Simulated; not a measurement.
# Geometry relaxation of C$_{2}$H$_{3}$Ge (charge −1)

- system: C$_{2}$H$_{3}$Ge, charge −1
- method: B3LYP/def2-SVP, RKS

The geometry comes from this level: PBE0-D4/def2-TZVP. Figures and captions count atoms from 1; the log counts them from 0 in places.

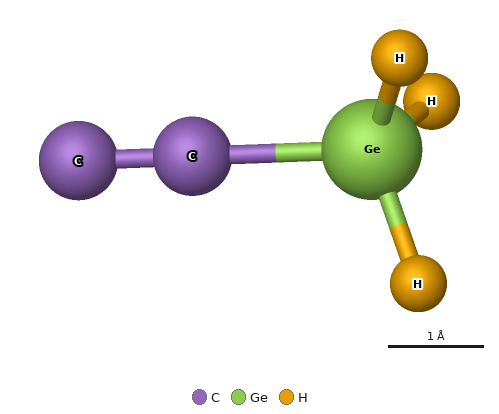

**Figure 1.** The structure as given in the input (ball-and-stick view, seen at a tilt). Sticks mark near contacts. Bond lengths as drawn: C–C 1.21 Å, C–Ge 1.90 Å and Ge–H 1.53 Å.

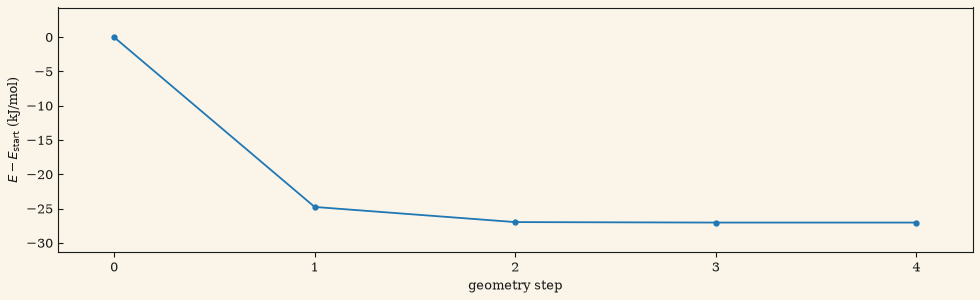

**Figure 2.** Progress of the relaxation, step by step (the first geometry is step 0 here and step 1 in the log).

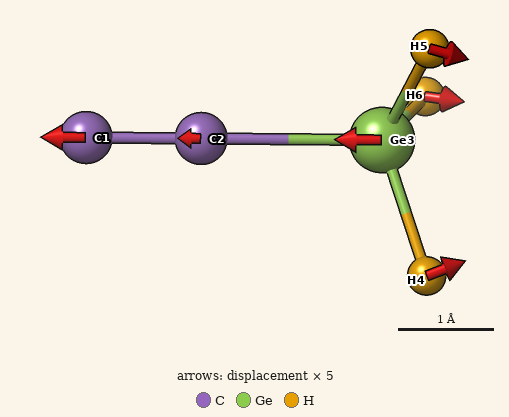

**Figure 3.** The starting structure with the displacements as red arrows, magnified 5 times (ball-and-stick view, seen at a tilt). The two geometries are laid on each other by the best rigid fit. The largest moves after the best rigid fit, 0.10 Å, are those of C1 and Ge3. By element the largest moves are Ge 0.10 Å, C 0.10 Å, H 0.09 Å. Among the contacts that change: C2–Ge3 1.905 → 1.853 Å, C1–C2 1.211 → 1.258 Å, Ge3–H4 1.532 → 1.569 Å. Among the angles that change: H4–Ge3–H5 110.8° → 103.4°, C2–Ge3–H4 108.1° → 115.0°. The energy falls by 27.0 kJ/mol in 4 geometry steps. Largest force component: 4 eV/Å at the start, 0.0014 eV/Å at the end. (Atoms are counted from 1 in the order of the input.)

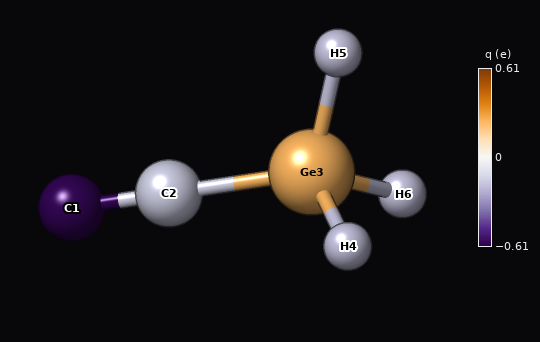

**Figure 4.** Mulliken charges, as the colour of each atom (ball-and-stick view, seen at an oblique angle; atoms are numbered from 1 in the order of the input). By element: C −0.58 to −0.14, Ge +0.25 and H −0.17 e.

The input that produced these results follows, with the program's output.

The input
```yaml
crystal:
  periodic: [false, false, false]
  atoms:
    - symbol: C
      position_ang: [1.063000, -1.993700, 1.127200]
    - symbol: C
      position_ang: [0.554800, -1.039400, 0.581600]
    - symbol: Ge
      position_ang: [-0.244200, 0.461100, -0.277700]
    - symbol: H
      position_ang: [-1.482100, -0.028100, -1.035900]
    - symbol: H
      position_ang: [0.783700, 1.059700, -1.242900]
    - symbol: H
      position_ang: [-0.633000, 1.476400, 0.801400]
basis:
  gaussian: {orbitals: def2-SVP}
total_charge: -1
magnetization: {spin_polarized: false}
hamiltonian: {xc: {name: B3LYP}}
relax: {}
```

Launch command:
```bash
dft run input.yaml --threads 1 --pin off --max-ram 3480MiB --events-out events.jsonl --progress --plain --runs-dir runs
```

The program's output
```
The last accepted step is kept in runs//last_step.txt (removed where the run ends without a failure and the disk answers)
Functional definition: B3LYP
  name "B3LYP"
  parameter a0 = 0.2
  parameter ax = 0.72
  parameter ac = 0.81
  exchange = (1 - a0 - ax)*slater_x + ax*b88_x + a0*exact_x
  correlation = (1 - ac)*vwn_rpa_c + ac*lyp_c
839 factors; integrals over basis functions are off by at most 2.2e-4 eV
mean field evaluation 1: about -58626.7669 eV, gradient 4.2e1 eV
mean field evaluation 2: about -58559.1021 eV, gradient 1.2e2 eV
mean field evaluation 4: about -58630.6677 eV, gradient 1.1e1 eV
mean field evaluation 8: about -58630.9495 eV, gradient 1.6e-1 eV
mean field -58630.94954050 eV, -2154.6476541283 hartree, gradient 1.3e-5 eV, S^2 0.000000; 0 other end points of the search recorded, 0 dependent functions left out
the calculation of the forces begins
reference -58630.94977657 eV, -2154.6476628038 hartree; 24, 24 occupied and 51, 51 virtual orbitals, 839 factors
relax step   1: F+E_penalty+E_count = -58630.94954050 eV  Δ(F+E_penalty+E_count) = +0.000e0 eV  max|allowed force component| = 4.050e0 eV/Å  Δτ_max = 0.0000 Å  (25 SCF iters, accepted)
these checks for a lower state are left out or cut short: starts, cluster_reference, orbital_swaps, neighbouring_geometries, increment
839 factors; integrals over basis functions are off by at most 2.4e-4 eV
mean field evaluation 16: about -58631.1138 eV, gradient 7.8e0 eV
mean field -58631.20606629 eV, -2154.6570812774 hartree, gradient 1.3e-5 eV, S^2 0.000000; 0 other end points of the search recorded, 0 dependent functions left out
the calculation of the forces begins
reference -58631.20630308 eV, -2154.6570899793 hartree; 24, 24 occupied and 51, 51 virtual orbitals, 839 factors
relax step   2: F+E_penalty+E_count = -58631.20606629 eV  Δ(F+E_penalty+E_count) = -2.565e-1 eV  max|allowed force component| = 7.747e-1 eV/Å  Δτ_max = 0.1382 Å  (30 SCF iters, accepted)
these checks for a lower state are left out or cut short: starts, cluster_reference, orbital_swaps, neighbouring_geometries, increment
839 factors; integrals over basis functions are off by at most 2.7e-4 eV
mean field -58631.22893884 eV, -2154.6579218282 hartree, gradient 2.6e-5 eV, S^2 0.000000; 0 other end points of the search recorded, 0 dependent functions left out
the calculation of the forces begins
reference -58631.22917557 eV, -2154.6579305275 hartree; 24, 24 occupied and 51, 51 virtual orbitals, 839 factors
relax step   3: F+E_penalty+E_count = -58631.22893884 eV  Δ(F+E_penalty+E_count) = -2.287e-2 eV  max|allowed force component| = 1.061e-1 eV/Å  Δτ_max = 0.0481 Å  (31 SCF iters, accepted)
these checks for a lower state are left out or cut short: starts, cluster_reference, orbital_swaps, neighbouring_geometries, increment
839 factors; integrals over basis functions are off by at most 2.7e-4 eV
mean field evaluation 32: about -58631.2296 eV, gradient 1.6e-4 eV
mean field -58631.22964311 eV, -2154.6579477095 hartree, gradient 1.1e-5 eV, S^2 0.000000; 0 other end points of the search recorded, 0 dependent functions left out
the calculation of the forces begins
reference -58631.22987969 eV, -2154.6579564034 hartree; 24, 24 occupied and 51, 51 virtual orbitals, 839 factors
relax step   4: F+E_penalty+E_count = -58631.22964311 eV  Δ(F+E_penalty+E_count) = -7.043e-4 eV  max|allowed force component| = 1.098e-2 eV/Å  Δτ_max = 0.0078 Å  (24 SCF iters, accepted)
these checks for a lower state are left out or cut short: starts, cluster_reference, orbital_swaps, neighbouring_geometries, increment
839 factors; integrals over basis functions are off by at most 2.7e-4 eV
mean field -58631.22964535 eV, -2154.6579477917 hartree, gradient 1.7e-5 eV, S^2 0.000000; 0 other end points of the search recorded, 0 dependent functions left out
the calculation of the forces begins
reference -58631.22988193 eV, -2154.6579564860 hartree; 24, 24 occupied and 51, 51 virtual orbitals, 839 factors
relax step   5: F+E_penalty+E_count = -58631.22964535 eV  Δ(F+E_penalty+E_count) = -2.236e-6 eV  max|allowed force component| = 1.413e-3 eV/Å  Δτ_max = 0.0001 Å  (20 SCF iters, accepted)
839 factors; integrals over basis functions are off by at most 2.7e-4 eV
mean field -58631.22964535 eV, -2154.6579477917 hartree, gradient 1.7e-5 eV, S^2 0.000000; 1 other end points of the search recorded, 0 dependent functions left out
the calculation of the forces begins
reference -58631.22988193 eV, -2154.6579564860 hartree; 24, 24 occupied and 51, 51 virtual orbitals, 839 factors
Total energy: -58631.22988193 eV, -2154.6579564860 hartree
Atom 0 at     1.104132    -2.071010     1.171605 Å, force    -0.000780     0.001413    -0.000543 eV/Å
Atom 1 at     0.576295    -1.079773     0.604634 Å, force     0.000523    -0.000901     0.000096 eV/Å
Atom 2 at    -0.201010     0.380038    -0.231346 Å, force     0.000349    -0.000682     0.000535 eV/Å
Atom 3 at    -1.493090     0.058380    -1.061109 Å, force    -0.000095     0.000010    -0.000065 eV/Å
Atom 4 at     0.719682     1.120808    -1.263344 Å, force     0.000037     0.000080    -0.000080 eV/Å
Atom 5 at    -0.663809     1.527556     0.733260 Å, force    -0.000034     0.000081     0.000056 eV/Å
Dipole moment:    -0.667637     1.253826    -0.717728 e Å
```

Trajectory as extended XYZ (Å, eV, eV/Å), 5 frames, from step=1 to step=5
```
6
Properties=species:S:1:pos:R:3:forces:R:3 step=1 energy=-58630.94954
C     1.0630   -1.9937    1.1272    1.8675  -3.5068   2.0054
C     0.5548   -1.0394    0.5816   -2.1567   4.0497  -2.3163
Ge   -0.2442    0.4611   -0.2777    1.0451  -1.9630   1.1235
H    -1.4821   -0.0281   -1.0359   -0.4579   0.3018  -0.3787
H     0.7837    1.0597   -1.2429   -0.0083   0.5179  -0.4201
H    -0.6330    1.4764    0.8014   -0.2897   0.6005  -0.0138
6
Properties=species:S:1:pos:R:3:forces:R:3 step=2 energy=-58631.20607
C     1.1209   -2.1026    1.1896    0.1199  -0.2252   0.1291
C     0.5944   -1.1138    0.6242   -0.4124   0.7747  -0.4440
Ge   -0.1944    0.3677   -0.2243    0.0768  -0.1443   0.0824
H    -1.4936    0.0954   -1.0690    0.0514  -0.1522   0.0666
H     0.6902    1.1439   -1.2686    0.0962  -0.1308   0.0626
H    -0.6752    1.5453    0.7018    0.0681  -0.1221   0.1033
6
Properties=species:S:1:pos:R:3:forces:R:3 step=3 energy=-58631.22894
C     1.1025   -2.0680    1.1698   -0.0366   0.0687  -0.0390
C     0.5743   -1.0759    0.6025    0.0565  -0.1061   0.0602
Ge   -0.2024    0.3827   -0.2328   -0.0100   0.0190  -0.0107
H    -1.4961    0.0513   -1.0618    0.0358   0.0387   0.0170
H     0.7269    1.1187   -1.2649   -0.0495  -0.0023   0.0248
H    -0.6630    1.5273    0.7409    0.0039  -0.0180  -0.0523
6
Properties=species:S:1:pos:R:3:forces:R:3 step=4 energy=-58631.22964
C     1.1042   -2.0711    1.1716   -0.0059   0.0110  -0.0060
C     0.5763   -1.0797    0.6046    0.0054  -0.0100   0.0053
Ge   -0.2011    0.3801   -0.2314    0.0025  -0.0047   0.0028
H    -1.4930    0.0584   -1.0610   -0.0026  -0.0004  -0.0017
H     0.7196    1.1207   -1.2632    0.0016   0.0017  -0.0021
H    -0.6638    1.5275    0.7332   -0.0010   0.0024   0.0017
6
Properties=species:S:1:pos:R:3:forces:R:3 step=5 energy=-58631.22964
C     1.1041   -2.0710    1.1716   -0.0008   0.0014  -0.0005
C     0.5763   -1.0798    0.6046    0.0005  -0.0009   0.0001
Ge   -0.2010    0.3800   -0.2313    0.0003  -0.0007   0.0005
H    -1.4931    0.0584   -1.0611   -0.0001   0.0000  -0.0001
H     0.7197    1.1208   -1.2633    0.0000   0.0001  -0.0001
H    -0.6638    1.5276    0.7333    0.0000   0.0001   0.0001
```

Key numbers

- outcome: converged
- total energy: −2154.657956 hartree
- basis functions: 75
- largest force: 0.002 eV/Å
- SCF solution under orbital rotations: stable
- hardware: 1 thread of Intel Xeon (Granite Rapids), 32 GiB of memory available, shared host
- wall time: 9.3 s
- peak memory: 0.16 GiB
